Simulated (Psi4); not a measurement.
# C2H4AlCl (SMILES C=[CH][AlH][Cl]): B3LYP/def2-SVP

What is the vertical singlet–triplet gap of C2H4AlCl at B3LYP/def2-SVP? 

The calculation is run with Psi4 1.11.

## (1) Starting point

C2H4AlCl has 8 atoms, charge 0, and is taken as a singlet. SMILES: `C=[CH][AlH][Cl]`. The shape is that of a PBE0-D4/def2-TZVP optimisation. This is one conformer, not always the lowest.

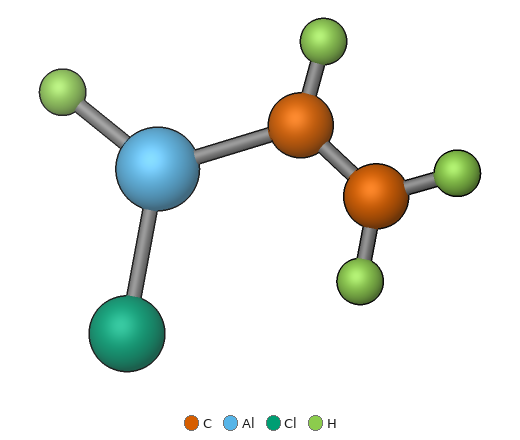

Viewed from a chosen angle; carbon orange, aluminium blue, chlorine teal, hydrogen green.

## (2) Energy and forces at B3LYP/def2-SVP

c2h4alcl.xyz reads:

```xyz
8
C2H4AlCl
C     -0.360500     1.303800    -0.310600
C      0.455600     0.478900     0.350300
Al     0.279600    -1.437300     0.212700
Cl    -1.264200    -2.156100    -1.022900
H     -1.156200     0.930300    -0.951000
H     -0.276800     2.387000    -0.246600
H      1.226800     0.936000     0.970800
H      1.187800    -2.499800     0.941600
```

job.py reads:

```python
import psi4

psi4.set_memory('2200 MB')
psi4.set_num_threads(1)
psi4.core.set_output_file('run.log', False)

with open('c2h4alcl.xyz') as f:
    atoms = ''.join(f.readlines()[2:])
m = psi4.geometry('0 1\n' + atoms + 'symmetry c1\nno_reorient\nno_com')

psi4.set_options({
    'puream': True,
    'e_convergence': 1e-09,
    'd_convergence': 1e-08,
    'scf_type': 'pk',
    'dft_radial_points': 99,
    'dft_spherical_points': 590,
})

energy_value = psi4.gradient('b3lyp/def2-SVP')
print('gradient / Eh bohr^-1')
print(energy_value.np.round(6))
for k, v in sorted(psi4.core.scalar_variables().items()):
    print(f'{k:45s} {v:18.10f}')
```

The run is started by

```sh
$ python job.py
```

run.log:

```text
[...]
  Running in c1 symmetry.
[...]
  Nuclear repulsion =  172.957670444223311
[...]
  Multiplicity = 1
[...]
  Nalpha       = 23
  Nbeta        = 23
[...]
    Number of basis functions: 84
[...]
   @RKS iter   1:  -780.77015151324292   -3.38962e-01   8.11036e-03 ADIIS/DIIS
[...]
   @RKS iter  12:  -781.04674253656640   -2.27374e-12   1.57822e-09 DIIS
[...]
    Orbital Energies [Eh]
    ---------------------
    Doubly Occupied:
       1A   -101.482018     2A    -56.050696     3A    -10.206574
       4A    -10.178863     5A     -9.437558     6A     -7.202380
       7A     -7.198947     8A     -7.198137     9A     -4.154180
      10A     -2.714016    11A     -2.708972    12A     -2.705271
      13A     -0.800461    14A     -0.757864    15A     -0.568464
      16A     -0.471288    17A     -0.428194    18A     -0.398938
      19A     -0.343108    20A     -0.326897    21A     -0.322943
      22A     -0.292756    23A     -0.291604
[...]
  @RKS Final Energy:  -781.04674253656640
   => Energetics <=
    Nuclear Repulsion Energy =            172.9576704442233108
    One-Electron Energy =               -1421.4417392175796522
    Two-Electron Energy =                 515.2308565452917719
    DFT Exchange-Correlation Energy =     -47.7935303085018646
    Empirical Dispersion Energy =           0.0000000000000000
    VV10 Nonlocal Energy =                  0.0000000000000000
    Total Energy =                       -781.0467425365663985
[...]
 Multipole Moments:
 ------------------------------------------------------------------------------------
     Multipole            Electronic (a.u.)      Nuclear  (a.u.)        Total (a.u.)
 ------------------------------------------------------------------------------------
 L = 1.  Multiply by 2.5417464519 to convert [e a0] to [Debye]
 Dipole X            :         31.1094096          -30.8108506            0.2985590
 Dipole Y            :         81.5987832          -81.0482748            0.5505084
 Dipole Z            :         26.0726301          -25.8348238            0.2378063
 Magnitude           :                                                    0.6698872
[...]
  -Total Gradient:
     Atom            X                  Y                   Z
    ------   -----------------  -----------------  -----------------
       1        0.003149373218    -0.003990738228     0.002532666481
       2       -0.003312580151     0.007616714749    -0.002682075375
       3       -0.003716032043     0.001736681479    -0.002992282958
       4        0.003980784320     0.002365360882     0.003193836180
       5        0.004905202466     0.001751481578     0.003954842666
       6       -0.000303826182    -0.006789180610    -0.000226736106
       7       -0.004631532300    -0.002651920185    -0.003715297684
       8       -0.000072521049    -0.000041950912    -0.000066029065
[...]
```

The script printed:

```text
gradient / Eh bohr^-1
[[ 3.149e-03 -3.991e-03  2.533e-03]
 [-3.313e-03  7.617e-03 -2.682e-03]
 [-3.716e-03  1.737e-03 -2.992e-03]
 [ 3.981e-03  2.365e-03  3.194e-03]
 [ 4.905e-03  1.751e-03  3.955e-03]
 [-3.040e-04 -6.789e-03 -2.270e-04]
 [-4.632e-03 -2.652e-03 -3.715e-03]
 [-7.300e-05 -4.200e-05 -6.600e-05]]
CURRENT ENERGY                                   -781.0467425366
CURRENT REFERENCE ENERGY                         -781.0467425366
DD SOLVATION ENERGY                                 0.0000000000
DFT FUNCTIONAL TOTAL ENERGY                      -781.0467425366
DFT TOTAL ENERGY                                 -781.0467425366
DFT VV10 ENERGY                                     0.0000000000
DFT XC ENERGY                                     -47.7935303085
GRID ELECTRONS ALPHA                               23.0000007477
GRID ELECTRONS BETA                                23.0000007477
GRID ELECTRONS TOTAL                               46.0000014955
NUCLEAR REPULSION ENERGY                          172.9576704442
ONE-ELECTRON ENERGY                             -1421.4417392176
PCM POLARIZATION ENERGY                             0.0000000000
PE ENERGY                                           0.0000000000
SCF ITERATION ENERGY                             -781.0467425366
SCF ITERATIONS                                     12.0000000000
SCF TOTAL ENERGY                                 -781.0467425366
TWO-ELECTRON ENERGY                               515.2308565453
XC GRID RADIAL POINTS                              99.0000000000
XC GRID SPHERICAL POINTS                          590.0000000000
XC GRID TOTAL POINTS                           443152.0000000000
```

Wall time 18 s (1 thread of AMD EPYC 7R43 (Zen 3), shared host); peak memory 1.1 GiB.

## (3) The triplet: the energy at UB3LYP/def2-SVP

calc.dat reads:

```
memory 2200 MB

molecule {
  0 3
  C     -0.68124627     2.46382492    -0.58694893
  C      0.86095922     0.90498984     0.66197106
  Al     0.52836742    -2.71610336     0.40194475
  Cl    -2.38899177    -4.07443850    -1.93300085
  H     -2.18490135     1.75801221    -1.79712954
  H     -0.52307619     4.51077626    -0.46600646
  H      2.31831601     1.76878365     1.83454612
  H      2.24461669    -4.72393737     1.77936612
  units au
  symmetry c1
  no_reorient
  no_com
}

set {
  basis                def2-SVP
  reference            uks
  puream               true
  e_convergence        1e-09
  d_convergence        1e-08
  scf_type             pk
  dft_radial_points    99
  dft_spherical_points 590
  maxiter              100
}

result, w = energy('b3lyp', return_wfn=True)
oeprop(w, 'DIPOLE', 'LOWDIN_CHARGES', 'QUADRUPOLE')
```

The run is started by

```sh
$ psi4 -n 1 calc.dat calc.out
```

calc.out:

```text
[...]
  Running in c1 symmetry.
[...]
  Nuclear repulsion =  172.957670528189368
[...]
  Multiplicity = 3
[...]
  Nalpha       = 24
  Nbeta        = 22
[...]
    Number of basis functions: 84
[...]
   @UKS iter   1:  -780.16319991801311    2.67990e-01   1.14155e-02 ADIIS/DIIS
[...]
   @UKS iter  15:  -780.89810235374068   -6.70752e-12   8.26671e-09 DIIS
[...]
   @S^2 Observed:                2.004836222E+00
[...]
    Orbital Energies [Eh]
    ---------------------
    Alpha Occupied:
       1A   -101.477689     2A    -56.035166     3A    -10.217585
       4A    -10.216834     5A     -9.433189     6A     -7.197924
       7A     -7.194809     8A     -7.193803     9A     -4.139773
      10A     -2.699389    11A     -2.694783    12A     -2.691392
      13A     -0.812510    14A     -0.794694    15A     -0.596310
      16A     -0.494662    17A     -0.448294    18A     -0.403537
      19A     -0.372660    20A     -0.339580    21A     -0.327657
      22A     -0.321123    23A     -0.297077    24A     -0.151368
    Alpha Virtual:
      25A     -0.020706    26A      0.008869    27A      0.049935
[...]
  @UKS Final Energy:  -780.89810235374068
   => Energetics <=
    Nuclear Repulsion Energy =            172.9576705281893680
    One-Electron Energy =               -1421.1783661914530512
    Two-Electron Energy =                 515.1420239648790584
    DFT Exchange-Correlation Energy =     -47.8194306553559372
    Empirical Dispersion Energy =           0.0000000000000000
    VV10 Nonlocal Energy =                  0.0000000000000000
    Total Energy =                       -780.8981023537406827
[...]
 Multipole Moments:
 ------------------------------------------------------------------------------------
     Multipole            Electronic (a.u.)      Nuclear  (a.u.)        Total (a.u.)
 ------------------------------------------------------------------------------------
 L = 1.  Multiply by 2.5417464519 to convert [e a0] to [Debye]
 Dipole X            :         31.1132153          -30.8108508            0.3023645
 Dipole Y            :         82.0408348          -81.0482749            0.9925599
 Dipole Z            :         26.0745831          -25.8348237            0.2397595
 Magnitude           :                                                    1.0649339
 L = 2.  Multiply by 1.3450342976 to convert [e a0^2] to [Debye ang]
 Quadrupole XX       :       -152.8117621          123.3454056          -29.4663565
 Quadrupole XY       :       -129.1227943          128.7190287           -0.4037657
[...]
```

Wall time 27 s (1 thread of AMD EPYC 7R43 (Zen 3), shared host); peak memory 1.2 GiB.

## (4) Summary of results

Level: B3LYP/def2-SVP.

```
                                        quantity          value
                           singlet: total energy  -781.04674 Eh
                          singlet: dipole moment         1.70 D
                            singlet: HOMO energy       -7.93 eV
                            singlet: LUMO energy       -1.74 eV
                          singlet: HOMO–LUMO gap        6.19 eV
               singlet: largest force on an atom     0.449 eV/Å
                           triplet: total energy  -780.89810 Eh
                          triplet: dipole moment         2.71 D
     triplet: HOMO energy (highest over α and β)       -4.12 eV
                                   triplet: ⟨S²⟩          2.005
vertical energy of the triplet above the singlet       4.045 eV
```

In words: At this shape the triplet lies 4.04 eV (390 kJ/mol) above the singlet. The largest force (singlet) is 0.45 eV/Å: the shape isn't a stationary point for this species at this level.
